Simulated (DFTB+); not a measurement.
## Energy and gradient calculation of Si3H6

Si3H6 (cyclo-(SiH2)3), computed with GFN1-xTB, R-SCC, dispersion built in (DFTB+ 25.1).

The geometry comes from this level: GFN2-xTB.

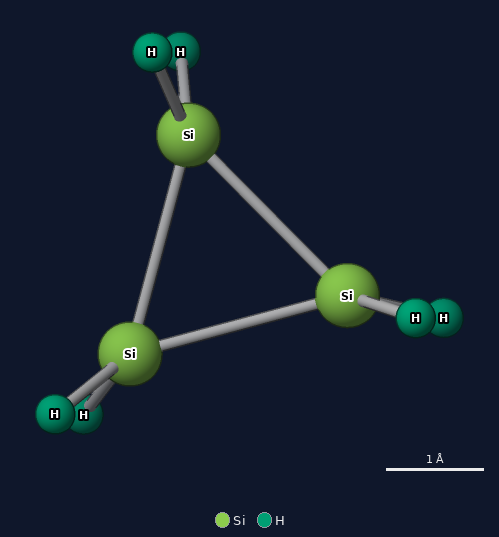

The input geometry (ball-and-stick view, seen on its broad side).

Results in brief

```json
{"quantity": "outcome", "value": "converged"}
{"quantity": "Mermin free energy", "value": "−8.699935 hartree"}
{"quantity": "basis functions", "value": "39"}
{"quantity": "largest force", "value": "0.151 eV/Å"}
{"quantity": "HOMO", "value": "−10.69 eV"}
{"quantity": "LUMO", "value": "−8.26 eV"}
{"quantity": "dipole moment", "value": "0.02 D"}
{"quantity": "hardware", "value": "1 thread of Intel Xeon (Sapphire Rapids), 32 GiB of memory available, shared host"}
{"quantity": "peak memory", "value": "0.074 GiB"}
```

Notes

Settings chosen away from the usual ones: scf_conv. These settings are looser than, or depart from, a standard set-up, so the numbers are not reference values for this system.

The input (dftb_in.hsd)
```
Geometry {
  TypeNames {
    "Si" "H"
  }
  TypesAndCoordinates [Angstrom] {
    1 -1.134740 0.093590 0.729030
    2 -2.144300 -0.949710 0.933370
    2 -1.610690 1.252820 1.488970
    1 -0.009500 0.334880 -1.310440
    2 0.251600 1.656030 -1.889910
    2 -0.284950 -0.545230 -2.450430
    1 1.143480 -0.425770 0.580200
    2 2.167140 0.391340 1.238270
    2 1.621950 -1.807950 0.680950
  }
}
Hamiltonian = xTB {
  Method = "GFN1-xTB"
  SCCTolerance = 0.01
  Filling = Fermi {
    Temperature [K] = 300
  }
}
Analysis {
  PrintForces = Yes
}
Options {
  WriteResultsTag = Yes
}
InputVersion = 25.1
```

Launch command:
```bash
dftb+ > dftb.out
```

The program's output
```
|  DFTB+ development version (commit: a23bfb2)

Reading input file 'dftb_in.hsd'
Parser version: 14

--------------------------------------------------------------------------------

Processed input in HSD format written to 'dftb_pin.hsd'

Starting initialization...
--------------------------------------------------------------------------------
OpenMP threads:              1
Chosen random seed:          175102116
Current stacksize:           unlimited
Mode:                        Static calculation
Self consistent charges:     Yes
SCC-tolerance:                 0.100000E-01
Max. scc iterations:                    100
Shell resolved Hubbard:      Yes
Spin polarisation:           No
Nr. of up electrons:             9.000000
Nr. of down electrons:           9.000000
Periodic boundaries:         No
Electronic solver:           Relatively robust
Mixer:                       Broyden mixer
Mixing parameter:                  0.200000
Nr. of chrg. vec. in memory:            100
Max. SCC-cycles:                        100
tblite library version:      0.3.0
-> parametrization:          GFN1-xTB
-> repulsion:                Yes
-> dispersion:               Yes
-> halogen bonding:          Yes
-> electrostatics:           Yes
   -> isotropic:             Yes
   -> anisotropic:           No
   -> third-order:           Yes
Electronic temperature:              0.950045E-03 H      0.258520E-01 eV
Initial charges:             Set automatically (system chrg:   0.000E+00)
Included shells:            Si:  s, p, d
                             H:  s, s2
Extra options:
                             Mulliken analysis
                             Force calculation
Force type                   original

--------------------------------------------------------------------------------

***  Geometry step: 0

 iSCC Total electronic   Diff electronic      SCC error
    1   -0.87637717E+01    0.00000000E+00    0.71525248E+00
    2   -0.87715204E+01   -0.87637717E+01    0.54810488E+00
    3   -0.87745406E+01   -0.77486652E-02    0.11130637E+00
    4   -0.87767684E+01   -0.30202021E-02    0.77235217E-02

Total Energy:                       -8.6999348718 H         -236.7373 eV
Extrapolated to 0K:                 -8.6999348718 H         -236.7373 eV
Total Mermin free energy:           -8.6999348718 H         -236.7373 eV
Force related energy:               -8.6999348718 H         -236.7373 eV

--------------------------------------------------------------------------------
--------------------------------------------------------------------------------
--------------------------------------------------------------------------------
Missing                                +       0.01 (100.0%)       0.01 (100.0%)
Total                                  =       0.01 (100.0%)       0.01 (100.0%)
--------------------------------------------------------------------------------
```

File detailed.out
```
Fermi distribution function

Calculation with static geometry

********************************************************************************
 iSCC Total electronic   Diff electronic      SCC error
    4   -0.87767684E+01   -0.30202021E-02    0.77235217E-02
********************************************************************************

 Total charge:    -0.00000000

 Atomic gross charges (e)
 Atom           Charge
    1       0.10148241
    2      -0.05076001
    3      -0.05065128
    4       0.10218486
    5      -0.05071149
    6      -0.05076193
    7       0.10070648
    8      -0.05070373
    9      -0.05078531

Nr. of electrons (up):     18.00000000
Atom populations (up)
 Atom       Population
    1       3.89851759
    2       1.05076001
    3       1.05065128
    4       3.89781514
    5       1.05071149
    6       1.05076193
    7       3.89929352
    8       1.05070373
    9       1.05078531

l-shell populations (up)
 Atom Sh.   l       Population
    1   1   0       1.34754650
    1   2   1       2.07910971
    1   3   2       0.47186138
    2   1   0       1.05356523
    2   2   0      -0.00280522
    3   1   0       1.05345830
    3   2   0      -0.00280702
    4   1   0       1.34756927
    4   2   1       2.07829464
    4   3   2       0.47195123
    5   1   0       1.05351354
    5   2   0      -0.00280205
    6   1   0       1.05356575
    6   2   0      -0.00280382
    7   1   0       1.34763291
    7   2   1       2.07974139
    7   3   2       0.47191922
    8   1   0       1.05351440
    8   2   0      -0.00281067
    9   1   0       1.05359070
    9   2   0      -0.00280539

Orbital populations (up)
 Atom Sh.   l   m       Population  Label
    1   1   0   0       1.34754650  s
    1   2   1  -1       0.65799756  p_y
    1   2   1   0       0.73092633  p_z
    1   2   1   1       0.69018583  p_x
    1   3   2  -2       0.09665684  d_xy
    1   3   2  -1       0.12073719  d_yz
    1   3   2   0       0.08345158  d_z2
    1   3   2   1       0.04638188  d_xz
    1   3   2   2       0.12463389  d_x2-y2
    2   1   0   0       1.05356523  s
    2   2   0   0      -0.00280522  s2
    3   1   0   0       1.05345830  s
    3   2   0   0      -0.00280702  s2
    4   1   0   0       1.34756927  s
    4   2   1  -1       0.65274381  p_y
    4   2   1   0       0.66704848  p_z
    4   2   1   1       0.75850235  p_x
    4   3   2  -2       0.10808824  d_xy
    4   3   2  -1       0.09791911  d_yz
    4   3   2   0       0.13747535  d_z2
    4   3   2   1       0.09397134  d_xz
    4   3   2   2       0.03449719  d_x2-y2
    5   1   0   0       1.05351354  s
    5   2   0   0      -0.00280205  s2
    6   1   0   0       1.05356575  s
    6   2   0   0      -0.00280382  s2
    7   1   0   0       1.34763291  s
    7   2   1  -1       0.64897674  p_y
    7   2   1   0       0.74059995  p_z
    7   2   1   1       0.69016470  p_x
    7   3   2  -2       0.10753637  d_xy
    7   3   2  -1       0.13990483  d_yz
    7   3   2   0       0.04184257  d_z2
    7   3   2   1       0.07764322  d_xz
    7   3   2   2       0.10499224  d_x2-y2
    8   1   0   0       1.05351440  s
    8   2   0   0      -0.00281067  s2
    9   1   0   0       1.05359070  s
    9   2   0   0      -0.00280539  s2

Fermi level:                        -0.3483571249 H           -9.4793 eV
Band energy:                        -9.2209557336 H         -250.9150 eV
TS:                                  0.0000000000 H            0.0000 eV
Band free energy (E-TS):            -9.2209557336 H         -250.9150 eV
Extrapolated E(0K):                 -9.2209557336 H         -250.9150 eV
Input / Output electrons (q):     18.0000000000     18.0000000000

Energy H0:                          -8.7855939366 H         -239.0682 eV
Energy SCC:                          0.0088255860 H            0.2402 eV
Total Electronic energy:            -8.7767683506 H         -238.8280 eV
Repulsive energy:                    0.0800456279 H            2.1782 eV
Halogen correction energy:           0.0000000000 H            0.0000 eV
Total energy:                       -8.6999348718 H         -236.7373 eV
Extrapolated to 0:                  -8.6999348718 H         -236.7373 eV
Total Mermin free energy:           -8.6999348718 H         -236.7373 eV
Force related energy:               -8.6999348718 H         -236.7373 eV

Non-constrained calculation

SCC converged

Total Forces
    1     -0.000551321327     -0.000088775009      0.000429894886
    2     -0.001484537668      0.001948579125      0.001599141309
    3     -0.002388126308     -0.001483337563      0.000788453702
    4     -0.000061276686      0.000120083931     -0.000819048847
    5     -0.000458172311     -0.001237471714     -0.002595789666
    6      0.000414759948      0.002391269483     -0.001661819244
    7      0.000652617533     -0.000260532181      0.000314628992
    8      0.001529418710     -0.002432730621      0.000554554436
    9      0.002346638107      0.001042914548      0.001389984433

Maximal derivative component:        0.259579E-02 au

Dipole moment:   -0.00333026    0.00473776   -0.00456540 au
Dipole moment:   -0.00846467    0.01204219   -0.01160408 Debye
```

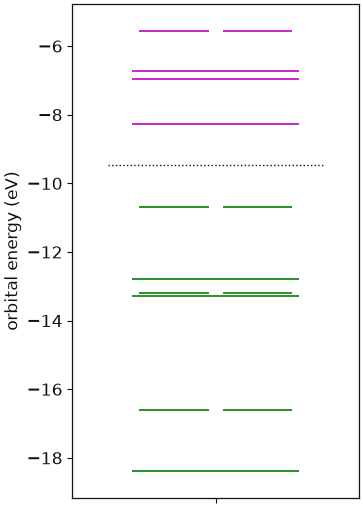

Orbital energies near the frontier; the dotted line parts filled from empty levels, and levels within 0.02 eV of each other stand side by side. Highest filled −10.69 eV, lowest empty −8.26 eV, 2.43 eV apart.

The DFTB+ run behind this (9 atoms in its input) took 0.04 s (wall time) on one thread of Intel Xeon Platinum 8488C (Sapphire Rapids). The machine was shared with other jobs, which can slow a run.
